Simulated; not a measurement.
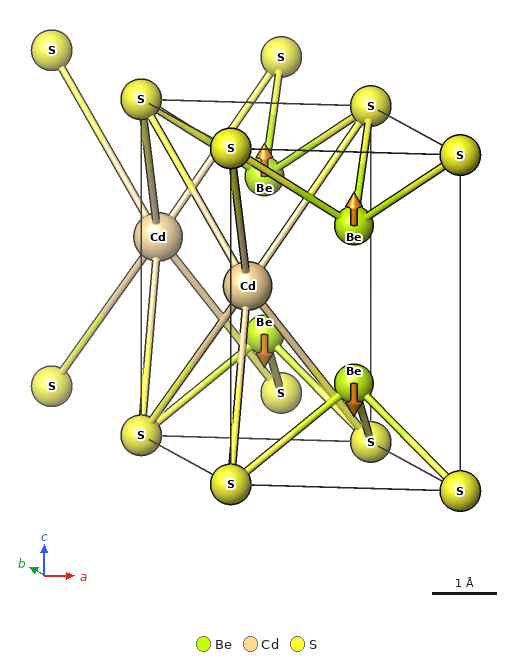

This is a relaxation of crystalline Be₂CdS (a generated structure, set up in P-6m2) (coarse preliminary run). The starting structure is drawn; orange arrows show the displacements (the part carried along by the change of the cell is left out), at their true length.

Style: ball-and-stick. Shown: the cell of the calculation, repeated 1 × 2 × 1 with one cell outlined, slightly off an axis.

Computed with an electronic-structure code, DFT PBE, scalar-relativistic, plane waves, PAW.

The input:
```yaml
crystal:
  lattice:
    - [3.61714705, 0.0, 0.0]
    - [-1.80857352, 3.13254123, 0.0]
    - [0.0, 0.0, 5.39713965]
  atoms:
    - { symbol: Be, position: [0.66666667, 0.33333333, 0.73526126] }
    - { symbol: Be, position: [0.66666667, 0.33333333, 0.26473874] }
    - { symbol: Cd, position: [0.33333333, 0.66666667, 0.5] }
    - { symbol: S, position: [0.0, 0.0, 0.0] }
basis:
  ecutwfc: 420
kpoints:
  mp_grid: { grid: [6, 6, 4] }
hamiltonian:
  xc: pbe
scf:
  occupations: { method: gaussian, width: 0.1 }
  lower_state_search: "off"
output:
  forces: true
  stress: true
  eigenvalues: true
relax:
  adjacent_minimum: "off"
  f_tol: 0.04
  max_steps: 70
  cell: { stress_tol: 0.4 }
```

Command:
```bash
dft run input.yaml --threads 1 --pin off --max-ram 2560MiB --backend cpu --events-out ev --progress --plain --runs-dir out
```

> Which element moves most?

Beryllium: up to 0.55 Å, against 0.00 Å for sulfur.

> Describe the change and its energy.

After 9 accepted moves (12 points after the start) the energy has fallen by 1.223 eV per cell of the calculation. Largest force component: 1.1 eV/Å at the start, 0.0005 eV/Å at the end. Pressure: −1.48 GPa at the start and 0.11 GPa at the end. The line search rejected the trial step at point 7 of the run, counted from 0. At 2 points the geometry stayed and the basis and grid were re-selected for the new cell (energy shift of 26.4 meV per cell of the calculation at most each time). The largest moves relative to the cell, 0.55 Å, are those of Be1 and Be2. Be2 goes along −c. S and Cd stay in place. The volume changes by −5.5 %, with a = b 3.617 → 3.156 Å (−12.8 %), c 5.397 → 6.697 Å (+24.1 %). Near-neighbour distances that change, for instance: Cd3–S4 3.412 → 3.812 Å, Be1–S4 2.530 → 2.195 Å. The space group stays P-6m2 (No. 187). Cost: 36 s on 1 thread of Arm Neoverse V1, on a shared host, peak memory 0.34 GiB.
